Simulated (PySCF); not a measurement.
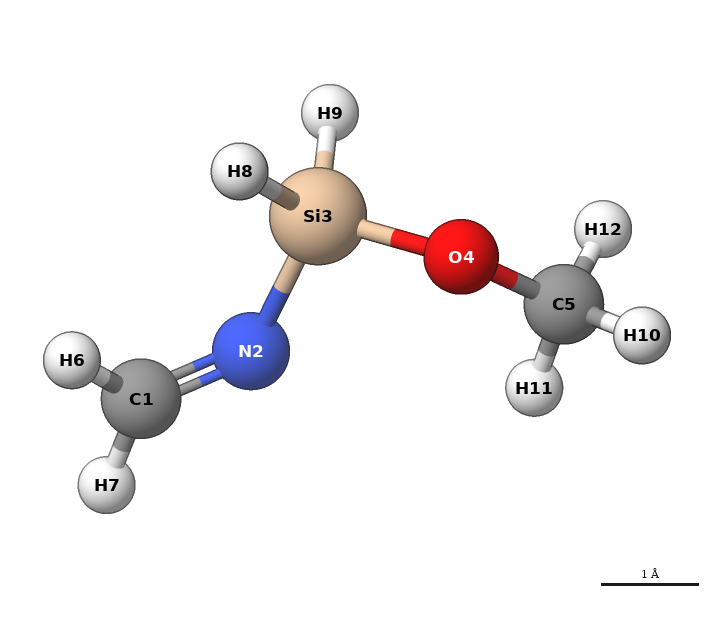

Atoms carry their numbers in the input. The computed structure is the end point of a PBE0-D3(BJ)/def2-SVP optimisation. No frequency run is at hand to confirm it as a minimum.

Which atoms are bonded, and how long are the bonds?

| bond | length (Å) | order |
| --- | --- | --- |
| C1–N2 | 1.261 | double |
| C1–H6 | 1.113 | single |
| C1–H7 | 1.107 | single |
| N2–Si3 | 1.753 | single |
| Si3–O4 | 1.654 | single |
| Si3–H8 | 1.493 | single |
| Si3–H9 | 1.494 | single |
| O4–C5 | 1.403 | single |
| C5–H10 | 1.100 | single |
| C5–H11 | 1.104 | single |
| C5–H12 | 1.105 | single |

The PBE0-D3(BJ)/def2-SVP geometry optimisation behind this (12 atoms in its input) needed 34 s of wall time on one thread (processor not recorded).
